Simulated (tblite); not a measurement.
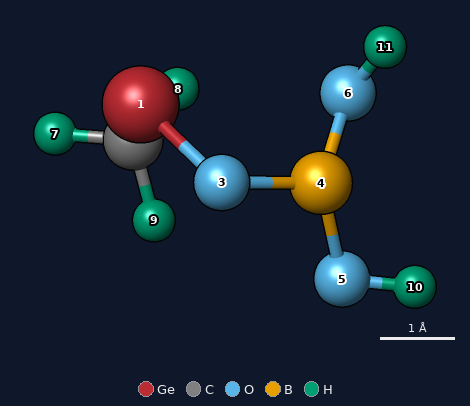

Figure 1. The input geometry (ball-and-stick view, seen at a tilt; atoms are numbered from 1 in the order of the input). Sticks mark near contacts.

# Run report: CH₅BGeO₃, geometry relaxation

CH₅BGeO₃, SMILES [CH3][Ge][O]B(O)O, computed with GFN2-xTB geometry optimisation, gas phase (tblite 0.8.0).

Log
```
step      E/eV     max force
  0    -548.18040    4.698
  1    -549.13179    2.708
  2    -549.45217    2.014
  3    -549.53484    0.739
  4    -549.58889    0.635
  5    -549.66558    0.993
  6    -549.70859    0.912
  7    -549.76635    0.679
  8    -549.80585    0.793
  9    -549.85914    0.869
 10    -549.90358    0.743
 11    -549.93415    0.558
 12    -549.95157    0.617
 13    -549.97005    0.623
 14    -549.99627    0.474
 15    -550.03268    0.575
 16    -550.06110    0.824
 17    -550.10700    1.158
 18    -550.15489    0.762
 19    -550.20325    0.416
 20    -550.23056    0.328
 21    -550.23909    0.563
 22    -550.25015    0.272
 23    -550.25833    0.243
 24    -550.27004    0.241
 25    -550.27435    0.216
 26    -550.28393    0.259
 27    -550.28994    0.415
 28    -550.29546    0.349
 29    -550.30123    0.456
 30    -550.30720    0.225
 31    -550.31441    0.393
 32    -550.32200    0.489
 33    -550.33306    0.457
 34    -550.34258    0.374
 35    -550.35288    0.290
 36    -550.35973    0.205
 37    -550.36257    0.155
 38    -550.36408    0.114
 39    -550.36553    0.098
 40    -550.36688    0.086
 41    -550.36844    0.092
 42    -550.37005    0.086
 43    -550.37142    0.078
 44    -550.37233    0.066
 45    -550.37280    0.050
 46    -550.37327    0.065
 47    -550.37382    0.070
 48    -550.37451    0.062
 49    -550.37498    0.062
 50    -550.37557    0.077
 51    -550.37619    0.067
 52    -550.37693    0.070
 53    -550.37769    0.079
 54    -550.37837    0.089
 55    -550.37905    0.087
 56    -550.37990    0.116
 57    -550.38107    0.138
 58    -550.38242    0.099
 59    -550.38361    0.084
 60    -550.38450    0.098
 61    -550.38537    0.110
 62    -550.38639    0.106
 63    -550.38751    0.076
 64    -550.38820    0.086
 65    -550.38884    0.082
 66    -550.38932    0.070
 67    -550.39027    0.054
 68    -550.39127    0.080
 69    -550.39250    0.095
 70    -550.39347    0.088
 71    -550.39413    0.083
 72    -550.39460    0.072
 73    -550.39517    0.067
 74    -550.39552    0.057
 75    -550.39565    0.031
 76    -550.39574    0.029
 77    -550.39582    0.036
 78    -550.39593    0.034
 79    -550.39609    0.033
 80    -550.39632    0.045
 81    -550.39656    0.040
 82    -550.39674    0.032
 83    -550.39683    0.016
 84    -550.39685    0.015
 85    -550.39686    0.010
 86    -550.39688    0.009
 87    -550.39689    0.004
```

Trajectory as extended XYZ (Å, eV, eV/Å), 10 of the 30 frames kept, from step=0 to step=87
```
11
Properties=species:S:1:pos:R:3:forces:R:3 step=0 energy=-548.18040
Ge    1.0384    1.0330   -0.9756   -0.1570   2.5850  -1.8860
C     1.8647   -0.1516    0.2471    0.7930  -2.6970   1.9200
O    -0.5530    0.4411   -1.6314   -2.9630  -0.7810   3.1080
B    -1.4423    0.1322   -0.4754    4.0000  -2.3440  -0.7570
O    -1.6087   -1.3435   -0.2796   -1.9810   3.2390   0.1030
O    -1.2413    0.9455    0.7085   -1.6370  -0.1910  -1.6850
H     2.9571   -0.1780    0.0389   -0.4960   0.1060   0.1740
H     1.7520    0.1947    1.3178    0.0500  -0.5880  -1.0130
H     1.5205   -1.2349    0.1354    0.2770   1.2130   0.4880
H    -2.4665   -1.4958    0.2031    1.5030   0.0050  -0.4530
H    -1.8238    1.7261    0.7406    0.6090  -0.5480   0.0010
11
Properties=species:S:1:pos:R:3:forces:R:3 step=9 energy=-549.85914
Ge    1.0767    1.2079   -1.1142    0.3470  -0.2670   0.1790
C     1.8778   -0.1637    0.2208    0.1130   0.1820  -0.0200
O    -0.5080    0.4271   -1.4205    0.1450   0.2260  -0.1510
B    -1.2580    0.0014   -0.4086   -0.3400   0.2780   0.7500
O    -1.8293   -1.2107   -0.4378   -0.1660  -0.1380   0.1350
O    -1.3830    0.8238    0.7585   -0.4140  -0.1510  -0.5560
H     2.9549   -0.2090    0.0752    0.1860  -0.0150  -0.0620
H     1.7263    0.1300    1.2546   -0.0960   0.3590   0.1620
H     1.4912   -1.1745    0.1707   -0.2160  -0.1280  -0.3900
H    -2.3496   -1.4406    0.3342    0.0720   0.0430  -0.0350
H    -1.8021    1.6774    0.5965    0.3680  -0.3890  -0.0120
11
Properties=species:S:1:pos:R:3:forces:R:3 step=18 energy=-550.15489
Ge    1.1850    1.1139   -1.2067   -0.0120   0.0280  -0.2690
C     1.9414   -0.1444    0.2308    0.0000   0.4430  -0.4120
O    -0.5066    0.5252   -1.2959    0.2780  -0.0390   0.1380
B    -1.3377   -0.0045   -0.3792   -0.1790   0.0070   0.6070
O    -1.7747   -1.2992   -0.4073   -0.3290   0.4640   0.4690
O    -1.7198    0.7671    0.7149   -0.3160  -0.4980  -0.3010
H     3.0168   -0.2638    0.1451    0.1190  -0.0420  -0.0060
H     1.7204    0.2181    1.2280   -0.1330  -0.0870   0.1770
H     1.4527   -1.0859    0.0368   -0.1020  -0.3810   0.2260
H    -2.3978   -1.4646    0.3240    0.5120   0.0550  -0.5620
H    -1.5828    1.7071    0.6387    0.1630   0.0490  -0.0670
11
Properties=species:S:1:pos:R:3:forces:R:3 step=30 energy=-550.30720
Ge    1.2538    0.9858   -1.3688   -0.1260  -0.0940  -0.0690
C     1.9612   -0.1433    0.1724    0.1010  -0.0350   0.0590
O    -0.4285    0.5648   -1.1103   -0.0490   0.0500   0.0400
B    -1.3564    0.0362   -0.2825   -0.0350   0.1320  -0.1620
O    -1.7386   -1.2592   -0.4193    0.0810   0.1500   0.0270
O    -1.9429    0.8213    0.6743   -0.0360  -0.1510   0.1630
H     3.0419   -0.2509    0.1493    0.1080  -0.0780   0.0690
H     1.6805    0.2792    1.1390    0.0120   0.0400  -0.0250
H     1.4980   -1.1295    0.1036    0.0720   0.0280  -0.0100
H    -2.4014   -1.5349    0.2123   -0.0520   0.0450   0.0080
H    -1.5706    1.6993    0.7594   -0.0770  -0.0860  -0.1000
11
Properties=species:S:1:pos:R:3:forces:R:3 step=39 energy=-550.36553
Ge    1.2548    0.7490   -1.5066   -0.0630  -0.0270  -0.0060
C     2.0403   -0.1828    0.1419   -0.0240   0.0000   0.0550
O    -0.4297    0.6899   -0.9932    0.0520  -0.0490   0.0680
B    -1.3824    0.1054   -0.2359   -0.0080   0.0540  -0.0770
O    -1.7111   -1.1926   -0.4641    0.0300   0.0350   0.0070
O    -2.0445    0.7975    0.7402   -0.0010  -0.0240  -0.0160
H     3.1249   -0.2560    0.1930    0.0090   0.0430  -0.0630
H     1.6881    0.3649    1.0189    0.0460  -0.0370   0.0330
H     1.6258   -1.1901    0.1990   -0.0100  -0.0050  -0.0010
H    -2.4201   -1.5176    0.0907    0.0030   0.0450   0.0150
H    -1.7491    1.7012    0.8455   -0.0350  -0.0360  -0.0130
11
Properties=species:S:1:pos:R:3:forces:R:3 step=48 energy=-550.37451
Ge    1.2359    0.6315   -1.5432   -0.0090   0.0280   0.0220
C     2.0610   -0.1924    0.1417    0.0000  -0.0210   0.0380
O    -0.4097    0.7333   -0.9240    0.0270  -0.0140  -0.0300
B    -1.3901    0.1331   -0.2274   -0.0130   0.0410   0.0160
O    -1.6900   -1.1683   -0.4818   -0.0270   0.0220   0.0280
O    -2.1079    0.7938    0.7286   -0.0320   0.0130   0.0150
H     3.1495   -0.2312    0.1479   -0.0140  -0.0030  -0.0080
H     1.7230    0.3657    1.0177    0.0540   0.0000  -0.0300
H     1.6764   -1.2087    0.2418    0.0320  -0.0140  -0.0070
H    -2.4219   -1.4840    0.0486    0.0050  -0.0310  -0.0140
H    -1.8291    1.6960    0.8795   -0.0240  -0.0210  -0.0300
11
Properties=species:S:1:pos:R:3:forces:R:3 step=57 energy=-550.38107
Ge    1.2164    0.6084   -1.5173   -0.0010   0.0110   0.0070
C     2.0971   -0.2154    0.1449    0.0230  -0.0120   0.0310
O    -0.4228    0.7535   -0.8853    0.0410   0.0240   0.0580
B    -1.4257    0.1562   -0.2173    0.0260   0.0320   0.0170
O    -1.6858   -1.1513   -0.4748    0.0280  -0.0090  -0.0530
O    -2.1905    0.8169    0.7028    0.0600   0.0350  -0.0310
H     3.1853   -0.2338    0.0816   -0.0110  -0.0080   0.0000
H     1.8145    0.3496    1.0363    0.0090  -0.0220  -0.0470
H     1.7476   -1.2412    0.2793   -0.0070   0.0470  -0.0230
H    -2.4294   -1.4920    0.0171   -0.1040  -0.0570   0.0710
H    -1.9098    1.7180    0.8621   -0.0630  -0.0420  -0.0300
11
Properties=species:S:1:pos:R:3:forces:R:3 step=69 energy=-550.39250
Ge    1.1771    0.5334   -1.4697   -0.0170   0.0110   0.0200
C     2.2098   -0.2440    0.1242   -0.0020  -0.0580  -0.0340
O    -0.3738    0.7846   -0.6452    0.0210   0.0210  -0.0140
B    -1.4718    0.1878   -0.1587    0.0160  -0.0100   0.0040
O    -1.6886   -1.1230   -0.4620   -0.0510  -0.0110   0.0790
O    -2.3821    0.8467    0.6188    0.0510   0.0060  -0.0210
H     3.2880   -0.2721   -0.0401   -0.0420   0.0350   0.0310
H     1.9991    0.3408    1.0215    0.0430  -0.0460  -0.0270
H     1.8730   -1.2687    0.3004   -0.0100   0.0720   0.0180
H    -2.4798   -1.4758   -0.0525    0.0140   0.0100  -0.0500
H    -2.1539    1.7592    0.7927   -0.0230  -0.0280  -0.0070
11
Properties=species:S:1:pos:R:3:forces:R:3 step=78 energy=-550.39593
Ge    1.2004    0.6298   -1.4303    0.0100   0.0110  -0.0080
C     2.2207   -0.2410    0.1193   -0.0040   0.0000   0.0070
O    -0.3755    0.7551   -0.6455    0.0050  -0.0080  -0.0100
B    -1.4723    0.1649   -0.1471   -0.0010  -0.0090  -0.0140
O    -1.6959   -1.1510   -0.4135    0.0080  -0.0070  -0.0060
O    -2.3868    0.8504    0.6003   -0.0010   0.0310  -0.0020
H     3.2953   -0.2939   -0.0532   -0.0100  -0.0150   0.0060
H     2.0450    0.3161    1.0406    0.0070   0.0010  -0.0050
H     1.8435   -1.2537    0.2691    0.0130   0.0070  -0.0020
H    -2.5141   -1.4788   -0.0407   -0.0030   0.0040   0.0130
H    -2.1633    1.7710    0.7303   -0.0230  -0.0140   0.0210
11
Properties=species:S:1:pos:R:3:forces:R:3 step=87 energy=-550.39689
Ge    1.2233    0.6942   -1.4107    0.0000   0.0000   0.0000
C     2.2184   -0.2360    0.1220    0.0010   0.0010   0.0030
O    -0.3804    0.7329   -0.6832   -0.0010  -0.0010   0.0000
B    -1.4718    0.1521   -0.1607   -0.0010   0.0000   0.0000
O    -1.7070   -1.1662   -0.4012    0.0010   0.0010   0.0010
O    -2.3759    0.8485    0.5911    0.0020   0.0020   0.0000
H     3.2922   -0.3111   -0.0466   -0.0020  -0.0020  -0.0020
H     2.0543    0.3059    1.0547    0.0010  -0.0020  -0.0020
H     1.8182   -1.2424    0.2489   -0.0020   0.0030   0.0020
H    -2.5200   -1.4786   -0.0041    0.0030  -0.0020  -0.0020
H    -2.1542    1.7694    0.7191   -0.0020   0.0000   0.0010
```

This output came from the following input.

The input
```
{"job": {"kind": "relax", "xc": "GFN2-xTB", "basis": "xTB"}, "charge": 0, "multiplicity": 1}
Ge     1.038378     1.033030    -0.975563
C      1.864731    -0.151552     0.247070
O     -0.552981     0.441147    -1.631402
B     -1.442282     0.132227    -0.475370
O     -1.608695    -1.343498    -0.279613
O     -1.241334     0.945464     0.708519
H      2.957103    -0.178040     0.038882
H      1.751965     0.194723     1.317779
H      1.520503    -1.234896     0.135431
H     -2.466527    -1.495781     0.203062
H     -1.823809     1.726072     0.740614
```

The first line tells a small driver script what to run in tblite; the rest is the geometry in Å.

Launch command:
```bash
OMP_NUM_THREADS=1 python <driver script> task.json out
```

Results in brief

```csv
quantity,value
outcome,converged
total energy,−550.3969 eV
hardware,"1 CPU thread, shared host"
wall time,1.8 s
peak memory,0.18 GiB
```

Hardware used: one thread of Arm Neoverse V1. The machine was shared with other jobs.
